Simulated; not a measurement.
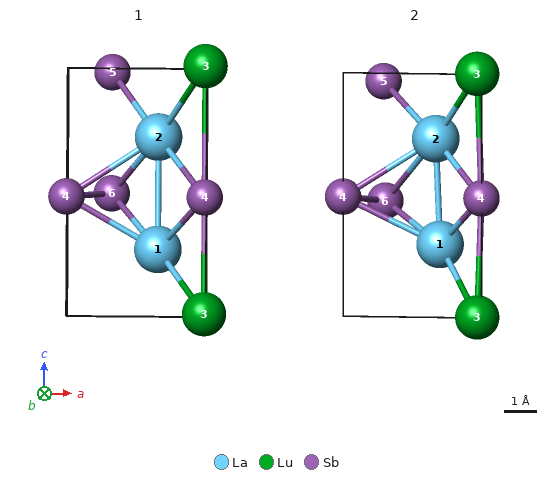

Two geometries of crystalline La₂LuSb₃ (built on the Ce2CuGe3-187 type type), drawn at one scale. One is the start of a relaxation, the other its converged end. Style: ball-and-stick. Shown: the cell of the calculation, reduced to other axes, along the b axis. Lengths and directions refer to the drawn axes.

Theory: DFT, PBEsol, plane waves, PAW. Settings: plane-wave cutoff 420 eV; k-point mesh 6 × 6 × 2; occupations fermi dirac; smearing width 0.05 eV; no spin polarisation; cell and atoms relaxed; force threshold 0.01 eV/Å; at most 120 steps.

Question: Which of the two is the end point?

Answer: Structure 1 is the relaxed one. Case: shaken. Over 10 accepted moves (11 points after the start) the energy falls by 158 meV per atom. The largest force component goes from 2.2 to 0.0036 eV/Å. Pressure: 3.17 GPa at the start and −0.01 GPa at the end. At 1 point the geometry stayed and the basis and grid were re-selected for the new cell (energy shift of less than 0.05 meV per atom at most each time). The largest move relative to the cell is that of La1, 0.30 Å along [−3 −1 −2]. Largest moves by element: La 0.30 Å, Sb 0.24 Å, Lu 0.20 Å. The volume changes by +0.6 %, with a 5.058 → 5.064 Å (+0.1 %), b 5.103 → 5.064 Å (−0.8 %), c 7.761 → 7.906 Å (+1.9 %), α 90.3° → 90.0°, β 90.5° → 90.0°, γ 119.3° → 120.0°. Near-neighbour distances that change, for instance: La2–Lu3 3.255 → 3.704 Å, La1–Sb6 2.984 → 3.418 Å, La1–Sb5 4.132 → 3.704 Å, La2–Sb4 3.871 → 3.493 Å. The space group (tolerance 0.01 Å) goes from P1 (No. 1) to P3m1 (No. 156).

Limits of the set-up: the k-point mesh may be coarse for a cell with partly filled bands.

Run time: the PBEsol relaxation behind this (6 atoms in its input) took 2.9 min of wall time on 2 threads of Intel Xeon 6975P-C (Granite Rapids), with a peak memory of 0.68 GiB. Command: `dft run input.yaml --threads 2 --pin off --max-ram 2211MiB --backend cpu --events-out ev --progress --plain --runs-dir out`. The host was shared, so the time is rough. The program was a development build.
